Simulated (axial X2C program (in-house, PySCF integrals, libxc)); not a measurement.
# Relativistic diatomic calculation for RaAl⁻

System: RaAl⁻, single determinant with Ω = 2 (not the lowest found).
Method: PBE0, two-component X2C with atomic mean-field Coulomb and Gaunt terms, Ra dyall-av3z, Al dyall-av3z (cores contracted) (axial X2C program (in-house, PySCF integrals, libxc)).

**Input**
```
{"zs": [88, 13], "q": -1, "bas": ["dyall-av3z", "dyall-av3z"], "levels": ["PBE0", "HF", "B3LYP", "LDA"], "cc": false, "r0": 3.27, "npts": 10, "nst": 2, "ntry": 6}
```

The line is the task of a batch: nuclear charges, charge, bases, the levels to run, a first guess of the distance and further settings. This report covers PBE0 with spin-orbit coupling. The log is that of the reference distance 3.325 Å.

Hardware: 1 thread of Arm Neoverse N1, 54 GiB of memory available, shared host.

Launched within a batch (the task file carries these settings):
```bash
python <driver script> task.json out
```

**Log**
```
two-component X2C + atomic mean field  PBE0
basis functions 251  fitting functions 1343  grid points 5086
iter        total energy     max residual
   1     -25240.807579162     7.68e+00
   2     -25242.033395861     1.25e-02
   3     -25242.024890087     1.81e-02
   4     -25242.051847613     1.45e-03
   5     -25242.052134538     5.12e-04
   6     -25242.052160717     1.92e-04
   7     -25242.052169482     1.00e-04
   8     -25242.052174192     6.56e-05
   9     -25242.052176832     4.48e-05
  10     -25242.052178191     2.40e-05
  11     -25242.052178657     9.31e-06
  12     -25242.052178716     3.56e-06
  13     -25242.052178723     1.73e-06
  14     -25242.052178724     1.04e-06
converged
one-electron -34698.08646956  Coulomb 9766.53889247  exact exchange -114.82379521  xc functional -351.70058774  nuclear repulsion 182.06879076  atomic mean-field constant -26.04900945
```

**The points of the curve**

| R (Å) | E (hartree) | dipole (D; origin at the first atom, positive when the second is positive) | highest filled (eV) | lowest empty (eV) |
| --- | --- | --- | --- | --- |
| 3.126 | −25242.044945 | −5.33 | 0.23 | 0.91 |
| 3.225 | −25242.049165 | −5.50 | 0.22 | 0.94 |
| 3.325 | −25242.052179 | −5.78 | 0.20 | 0.98 |
| 3.441 | −25242.054422 | −6.18 | 0.18 | 1.03 |
| 3.558 | −25242.055602 | −6.62 | 0.17 | 1.08 |
| 3.707 | −25242.055971 | −7.23 | 0.14 | 1.13 |

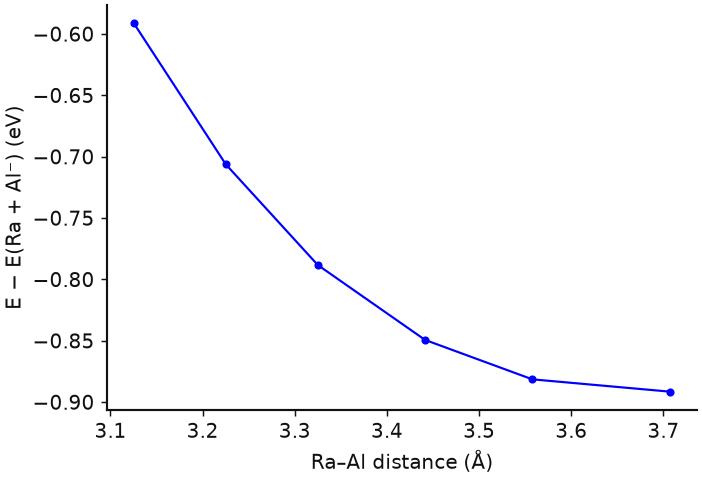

*Energy at 6 bond lengths, for one set of occupations held fixed; the line joins the points.*

The lowest point is at 3.71 Å, the end of the range, so no minimum is bracketed. The lowest point lies 0.89 eV below Ra + Al⁻.

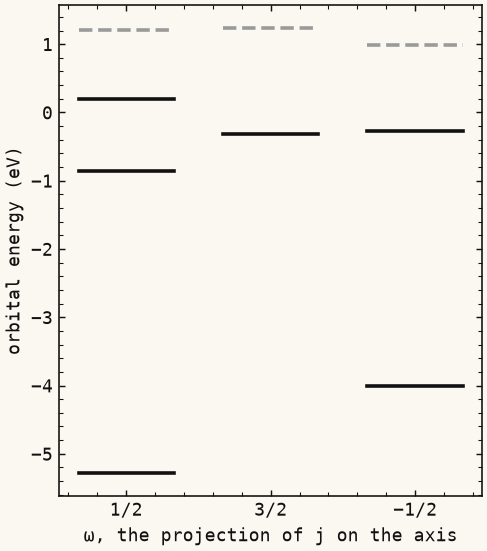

*Orbital energies near the frontier at 3.33 Å, filled (solid) and empty (dashed).*

The highest filled spinor (1/2; 39 % Ra s, 20 % Al p) lies at 0.20 eV, the lowest empty one (−1/2; 62 % Al p, 18 % Ra d) at 0.98 eV. A filled level above zero is held only by the finite basis .

**Results in brief**

- outcome: converged; a filled level lies above zero
- wall time: 29 s
- peak memory: 0.56 GiB

**Remarks**

The highest filled level (PBE0, up to 0.23 eV) lies above zero. That is common for anions, where the functional's self-interaction leaves the outer electrons unbound; only the finite basis holds them, so such levels depend on it. To bear in mind: 6 of the 10 points asked for were kept.
